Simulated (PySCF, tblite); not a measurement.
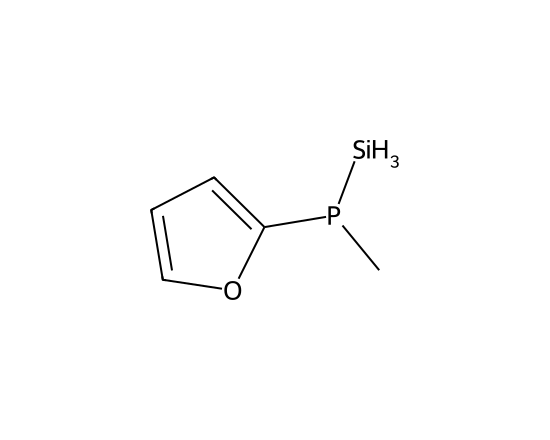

2D structure.

Question: Give its SMILES.

Answer: CP([SiH3])c1ccco1

Question: What is the molecular formula?

Answer: C5H9OPSi.

Question: An optimisation with GFN2-xTB gave a structure of which point group?

Answer: C1. Other conformers may differ.

The parts below concern this one geometry. Atoms keep their numbers from picture to picture. The geometry was computed by an optimisation with GFN2-xTB. A GFN2-xTB frequency run at this geometry shows a minimum.

**Shape**

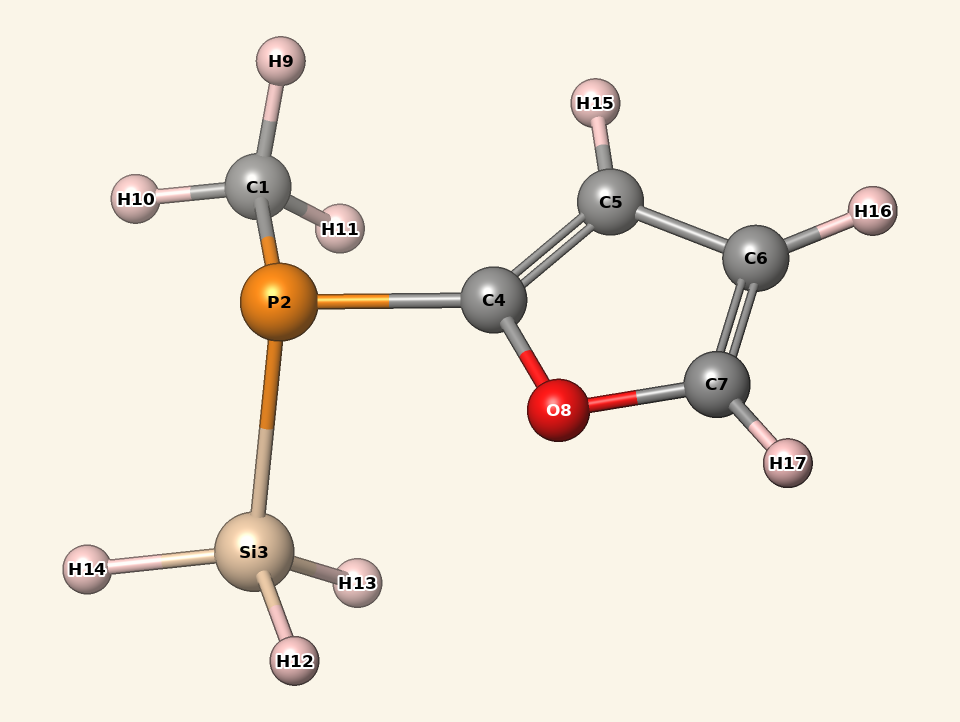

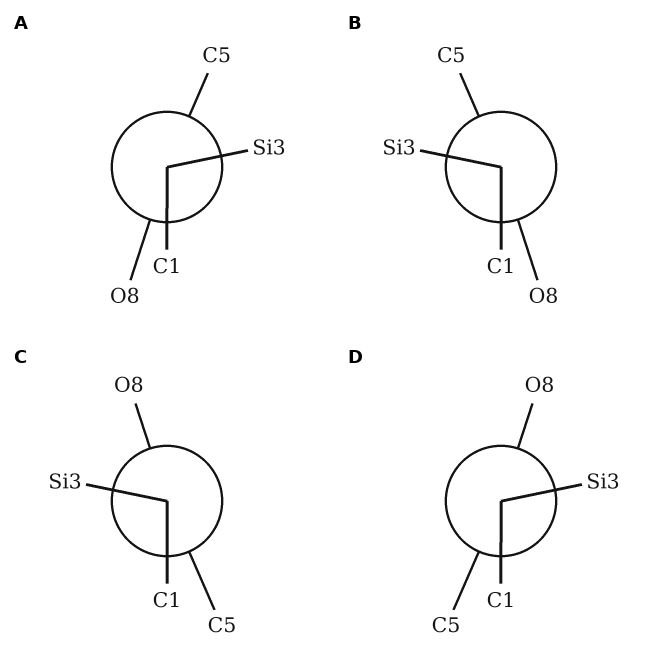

Atoms fade into the background with distance from the viewer. Bonds that would overlap in a projection are set slightly apart. A GFN2-xTB frequency run at this geometry shows a minimum.

Question: Which Newman projection shows the view along P2–C4, with P2 in front?

Answer: D. The torsion angle Si3–P2–C4–O8 is −61°, synclinal (gauche).

**Electronic properties**

A GFN2-xTB frequency run at this geometry shows a minimum. Method: PBE0/pcSseg-1, gas phase (PySCF 2.14.0).

Question: Give the dipole moment at this level.

Answer: 1.63 D.

Question: Estimate the HOMO–LUMO gap.

Answer: 5.92 eV.

Question: What is the HOMO energy (Kohn–Sham orbital)?

Answer: −6.01 eV.

**Charges**

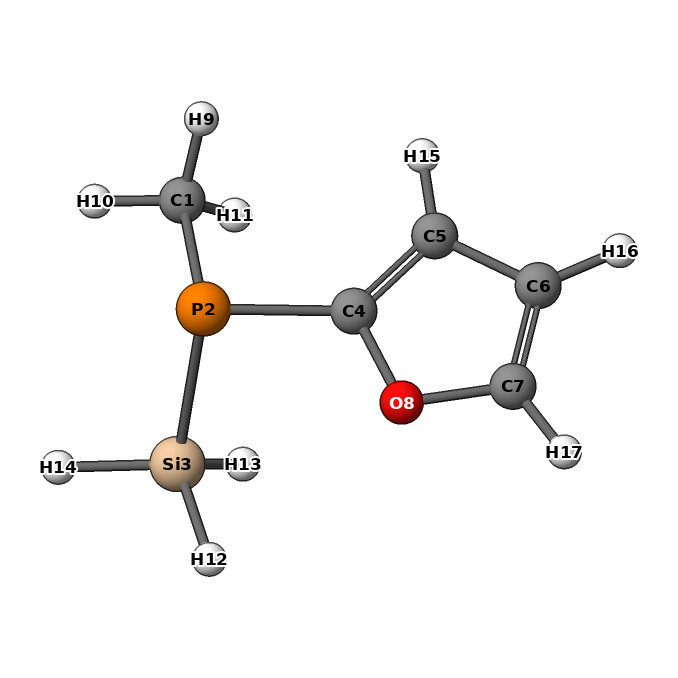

The questions are on ESP-fitted charges. A GFN2-xTB frequency run at this geometry shows a minimum. Method: PBE0/pcSseg-1, gas phase (PySCF 2.14.0).

Question: Which atom carries the highest charge (most positive or least negative)?

Answer: Si3 (0.35 e).

Question: And the lowest?

Answer: C6 (−0.44 e).

Give the ESP-fitted charges atom by atom.

```json
{"atom": "C1", "value (e)": "−0.37"}
{"atom": "P2", "value (e)": "−0.26"}
{"atom": "Si3", "value (e)": "0.35"}
{"atom": "C4", "value (e)": "0.26"}
{"atom": "C5", "value (e)": "−0.11"}
{"atom": "C6", "value (e)": "−0.44"}
{"atom": "C7", "value (e)": "−0.03"}
{"atom": "O8", "value (e)": "−0.15"}
{"atom": "H9", "value (e)": "0.15"}
{"atom": "H10", "value (e)": "0.18"}
{"atom": "H11", "value (e)": "0.09"}
{"atom": "H12", "value (e)": "−0.07"}
{"atom": "H13", "value (e)": "−0.08"}
{"atom": "H14", "value (e)": "−0.06"}
{"atom": "H15", "value (e)": "0.15"}
{"atom": "H16", "value (e)": "0.24"}
{"atom": "H17", "value (e)": "0.17"}
```

**NMR shielding**

The questions are on isotropic NMR shieldings of the H atoms. A GFN2-xTB frequency run at this geometry shows a minimum. Method: GIAO PBE0/pcSseg-1 NMR shielding, non-relativistic, gas phase (PySCF 2.14.0).

Give the isotropic NMR shieldings of the H atoms atom by atom.

```tsv
atom	σ (ppm)
H9	29.94
H10	30.46
H11	30.19
H12	27.37
H13	28.02
H14	27.78
H15	25.22
H16	25.06
H17	24.06
```

The geometry is semi-empirical. Around P, Si such bond lengths and angles can be off by a tenth of an ångström or more and by several degrees, and values that hang on the shape move with them.

Wall time with 17 atoms in the input: PBE0/pcSseg-1 NMR shielding in PySCF, 26 s, on one thread of Arm Neoverse V2. The hosts were shared with other jobs.
